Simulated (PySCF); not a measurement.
**C₃H₁₀GeO₂: geometry relaxation**

The run: geometry relaxation of C₃H₁₀GeO₂, SMILES CC(C)(O)[O][GeH3]. Method and program: PBE0-D3(BJ)/def2-SVP geometry optimisation, gas phase (PySCF 2.14.0).

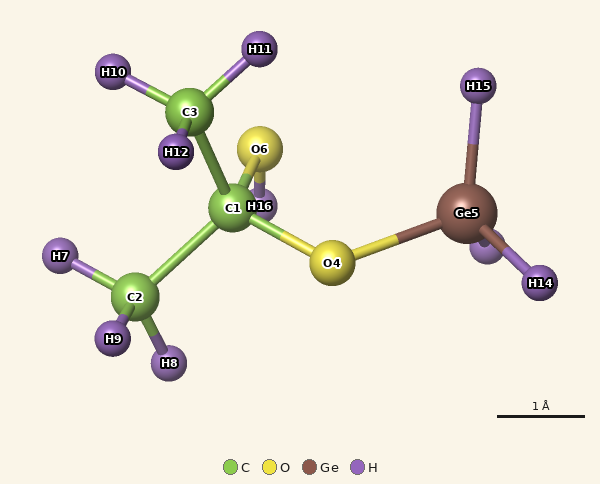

**Figure 1.** The input geometry (ball-and-stick view, seen at a tilt; atoms are numbered from 1 in the order of the input). Sticks mark near contacts.

Input file:
```
{"job": {"xc": "PBE0", "basis": "def2-SVP", "d3": "d3bj", "grid": 2, "kind": "geom", "shake": 0.01}, "charge": 0, "multiplicity": 1}
C     -0.390305    -0.078710    -0.037876
C     -1.535511    -0.837326     0.644299
C     -0.916443     1.309364    -0.531557
O      0.677911     0.103090     0.861155
Ge     2.290035     0.019462     0.236296
O      0.053778    -0.736694    -1.183050
H     -2.335880    -1.011634    -0.049760
H     -1.127690    -1.779504     1.001849
H     -1.897508    -0.261640     1.517107
H     -1.742209     1.187280    -1.185917
H     -0.091069     1.796278    -1.044438
H     -1.177895     1.916733     0.338348
H      2.627915    -1.377356    -0.123618
H      3.005264     0.479694     1.472862
H      2.471165     0.930649    -0.921396
H      0.076989    -1.671002    -0.972160
```

The first line tells a small driver script what to run in PySCF; the rest is the geometry in Å.

Launch command:
```bash
OMP_NUM_THREADS=1 python <driver script> task.json out
```

The program's output:
```
step   0  E = -2346.77473483  max force = 0.045229
step   1  E = -2346.78400342  max force = 0.019444
step   2  E = -2346.78503574  max force = 0.004987
step   3  E = -2346.78515334  max force = 0.001208
step   4  E = -2346.78518015  max force = 0.000505
step   5  E = -2346.78518542  max force = 0.000311
optimisation converged
```

Trajectory as extended XYZ (Å, eV, eV/Å), 6 frames, from step=0 to step=5:
```
16
Properties=species:S:1:pos:R:3:forces:R:3 step=0 energy=-63858.99321
C    -0.3903   -0.0787   -0.0379   -1.1707   1.5674  -0.0170
C    -1.5355   -0.8373    0.6443    1.2519   0.6844   0.6011
C    -0.9164    1.3094   -0.5316    1.6616  -0.9255   1.4114
O     0.6779    0.1031    0.8612   -2.3258  -0.1496   0.3896
Ge    2.2900    0.0195    0.2363    0.9133   0.2361   0.1553
O     0.0538   -0.7367   -1.1830    0.0081  -0.1515  -0.2241
H    -2.3359   -1.0116   -0.0498   -0.6846  -0.1318  -0.5429
H    -1.1277   -1.7795    1.0018   -0.0070  -0.5440   0.2623
H    -1.8975   -0.2616    1.5171    0.0629  -0.1963  -0.2279
H    -1.7422    1.1873   -1.1859   -1.0794  -0.1194  -0.8681
H    -0.0911    1.7963   -1.0444    0.2176   0.2983  -0.3523
H    -1.1779    1.9167    0.3383   -0.1593   0.0991   0.1115
H     2.6279   -1.3774   -0.1236    0.3826  -1.0815  -0.2658
H     3.0053    0.4797    1.4729    0.6121   0.1792   0.4331
H     2.4712    0.9306   -0.9214    0.2216   0.6740  -0.7933
H     0.0770   -1.6710   -0.9722    0.0951  -0.4389  -0.0729
16
Properties=species:S:1:pos:R:3:forces:R:3 step=1 energy=-63859.24542
C    -0.4376   -0.0598   -0.0102    0.1538  -0.5002   0.0805
C    -1.5747   -0.7749    0.7014   -0.1535  -0.0499  -0.1297
C    -0.8308    1.2949   -0.5487   -0.1710   0.2143  -0.1252
O     0.5989    0.0596    0.9245    0.9999   0.0652  -0.1760
Ge    2.3277    0.0073    0.3030   -0.5828   0.0561   0.2540
O     0.0022   -0.8257   -1.1149   -0.0243   0.0683  -0.0966
H    -2.4210   -0.9385    0.0152    0.0311   0.0244   0.0707
H    -1.2173   -1.7499    1.0731   -0.0010   0.0609  -0.0126
H    -1.9143   -0.1929    1.5665   -0.0242   0.0331   0.0478
H    -1.6780    1.2063   -1.2472    0.0692   0.0217   0.0421
H     0.0137    1.7510   -1.0867   -0.0042  -0.0363   0.0107
H    -1.1135    1.9551    0.2836    0.0077  -0.0218  -0.0321
H     2.7138   -1.4471   -0.0773   -0.0553   0.2043   0.0553
H     3.1421    0.4689    1.5413   -0.1746  -0.0799  -0.2079
H     2.5327    0.9738   -0.8928   -0.0428  -0.1381   0.1822
H     0.0551   -1.7502   -0.8402   -0.0279   0.0780   0.0370
16
Properties=species:S:1:pos:R:3:forces:R:3 step=2 energy=-63859.27351
C    -0.4258   -0.0837   -0.0064   -0.0734   0.0124  -0.0487
C    -1.5819   -0.7734    0.7045    0.0434  -0.0006  -0.0300
C    -0.8098    1.2816   -0.5489   -0.0408   0.0575  -0.0025
O     0.6188    0.0386    0.9256    0.2532  -0.0642  -0.1743
Ge    2.3166    0.0236    0.3008   -0.2565  -0.0010   0.1406
O    -0.0017   -0.8408   -1.1219   -0.0244   0.0228   0.1136
H    -2.4328   -0.9192    0.0232    0.0204   0.0169   0.0041
H    -1.2441   -1.7525    1.0788   -0.0075  -0.0128   0.0174
H    -1.9093   -0.1814    1.5700    0.0152   0.0024  -0.0046
H    -1.6562    1.2042   -1.2463    0.0163  -0.0111   0.0039
H     0.0410    1.7225   -1.0881    0.0010  -0.0056  -0.0021
H    -1.0827    1.9468    0.2812    0.0013   0.0029   0.0017
H     2.7229   -1.4057   -0.1017    0.0108   0.0065  -0.0089
H     3.1120    0.4745    1.5338    0.0189   0.0065   0.0087
H     2.4941    1.0075   -0.8674    0.0022  -0.0032  -0.0069
H     0.0378   -1.7646   -0.8468    0.0197  -0.0293  -0.0120
16
Properties=species:S:1:pos:R:3:forces:R:3 step=3 energy=-63859.27671
C    -0.4264   -0.0865   -0.0116   -0.0419  -0.0039  -0.0333
C    -1.5780   -0.7717    0.7061   -0.0003   0.0117   0.0199
C    -0.8119    1.2821   -0.5527    0.0298  -0.0274   0.0172
O     0.6235    0.0287    0.9155    0.0246  -0.0087  -0.0545
Ge    2.3139    0.0239    0.3054   -0.0454   0.0118   0.0621
O    -0.0093   -0.8477   -1.1244   -0.0145   0.0275   0.0196
H    -2.4331   -0.9111    0.0301   -0.0079   0.0022  -0.0037
H    -1.2448   -1.7525    1.0811   -0.0011   0.0005  -0.0002
H    -1.8951   -0.1757    1.5727   -0.0008  -0.0046   0.0009
H    -1.6607    1.2040   -1.2460   -0.0016  -0.0106  -0.0045
H     0.0373    1.7196   -1.0969    0.0016   0.0013  -0.0032
H    -1.0792    1.9488    0.2780    0.0005  -0.0053   0.0039
H     2.7311   -1.3973   -0.1092    0.0144  -0.0229  -0.0139
H     3.1032    0.4679    1.5444    0.0250   0.0077   0.0156
H     2.4936    1.0168   -0.8532    0.0098   0.0152  -0.0291
H     0.0350   -1.7715   -0.8487    0.0078   0.0056   0.0031
16
Properties=species:S:1:pos:R:3:forces:R:3 step=4 energy=-63859.27744
C    -0.4292   -0.0907   -0.0154   -0.0010   0.0073  -0.0225
C    -1.5808   -0.7697    0.7085    0.0049   0.0030   0.0169
C    -0.8104    1.2782   -0.5544    0.0113   0.0007   0.0063
O     0.6250    0.0216    0.9077   -0.0260  -0.0177   0.0050
Ge    2.3161    0.0276    0.3089    0.0243   0.0138   0.0152
O    -0.0187   -0.8512   -1.1295   -0.0133  -0.0048   0.0083
H    -2.4404   -0.9034    0.0368   -0.0045  -0.0014  -0.0027
H    -1.2519   -1.7524    1.0820   -0.0011  -0.0007  -0.0040
H    -1.8900   -0.1721    1.5767    0.0006  -0.0014  -0.0001
H    -1.6616    1.2010   -1.2449   -0.0042   0.0020  -0.0045
H     0.0385    1.7123   -1.1020   -0.0019   0.0006  -0.0004
H    -1.0726    1.9452    0.2775   -0.0035   0.0014  -0.0019
H     2.7446   -1.3894   -0.1138    0.0006  -0.0076  -0.0056
H     3.1023    0.4690    1.5526    0.0013   0.0002  -0.0025
H     2.4987    1.0266   -0.8463    0.0033   0.0022  -0.0095
H     0.0292   -1.7747   -0.8537    0.0090   0.0024   0.0020
16
Properties=species:S:1:pos:R:3:forces:R:3 step=5 energy=-63859.27759
C    -0.4308   -0.0924   -0.0173    0.0081   0.0019  -0.0071
C    -1.5818   -0.7690    0.7101   -0.0026   0.0047   0.0051
C    -0.8101    1.2772   -0.5560    0.0051  -0.0040  -0.0002
O     0.6248    0.0178    0.9049   -0.0112  -0.0091   0.0102
Ge    2.3176    0.0294    0.3101    0.0160   0.0064  -0.0043
O    -0.0235   -0.8543   -1.1309   -0.0113   0.0006  -0.0010
H    -2.4438   -0.9007    0.0408   -0.0005  -0.0008   0.0002
H    -1.2540   -1.7526    1.0821    0.0000  -0.0007  -0.0032
H    -1.8872   -0.1710    1.5794    0.0009  -0.0001   0.0003
H    -1.6622    1.2015   -1.2457   -0.0006   0.0013  -0.0011
H     0.0387    1.7099   -1.1047   -0.0001   0.0003  -0.0001
H    -1.0706    1.9451    0.2759   -0.0024  -0.0003  -0.0006
H     2.7490   -1.3859   -0.1180   -0.0033   0.0017  -0.0001
H     3.1022    0.4678    1.5558   -0.0039  -0.0002  -0.0024
H     2.5016    1.0318   -0.8430   -0.0010  -0.0031   0.0007
H     0.0289   -1.7769   -0.8529    0.0068   0.0015   0.0038
```

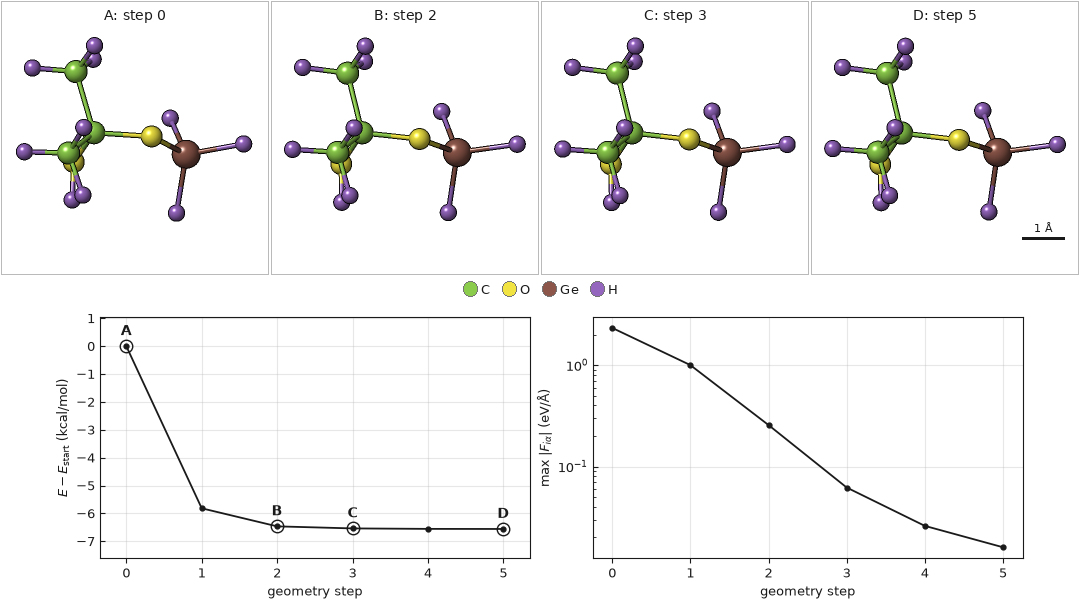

**Figure 2.** Frames of the relaxation (ball-and-stick view, seen at a tilt) above the curves, on which the letters mark them (steps are counted from 0).

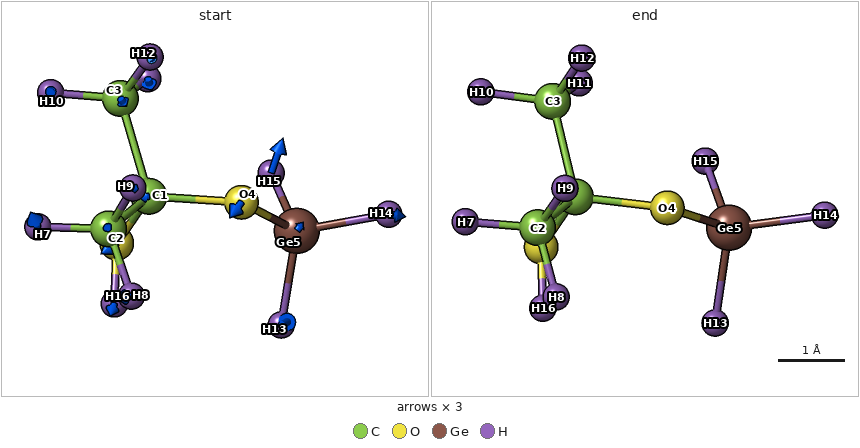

**Figure 3.** Before (left) and after (right) the relaxation, at one scale (ball-and-stick view, seen at a tilt). The blue arrows give the displacements, magnified 3 times. The energy falls by 6.56 kcal/mol in 5 geometry steps. The largest force component goes from 2.3 to 0.016 eV/Å. H15 moves most after the best rigid fit: 0.20 Å. By element the largest moves are H 0.20 Å, O 0.12 Å, C 0.07 Å, Ge 0.06 Å. Distances before and after: O4–Ge5 1.731 → 1.794 Å, Ge5–H13 1.481 → 1.540 Å, C1–C3 1.564 → 1.520 Å, C3–H10 1.061 → 1.099 Å. Among the angles that change: O4–Ge5–H14 97.6° → 102.4°, C2–C1–O4 110.3° → 106.8°, C2–C1–C3 109.2° → 112.4°. (Atoms are counted from 1 in the order of the input.)

Key numbers:

```json
{"quantity": "outcome", "value": "converged"}
{"quantity": "total energy", "value": "−2346.785185 hartree"}
{"quantity": "dipole moment", "value": "0.82 D"}
{"quantity": "point group", "value": "C1"}
{"quantity": "hardware", "value": "1 CPU thread, shared host"}
{"quantity": "wall time", "value": "1.7 min"}
{"quantity": "peak memory", "value": "0.78 GiB"}
```

Hardware: one thread of Arm Neoverse V1. The machine was shared with other jobs.
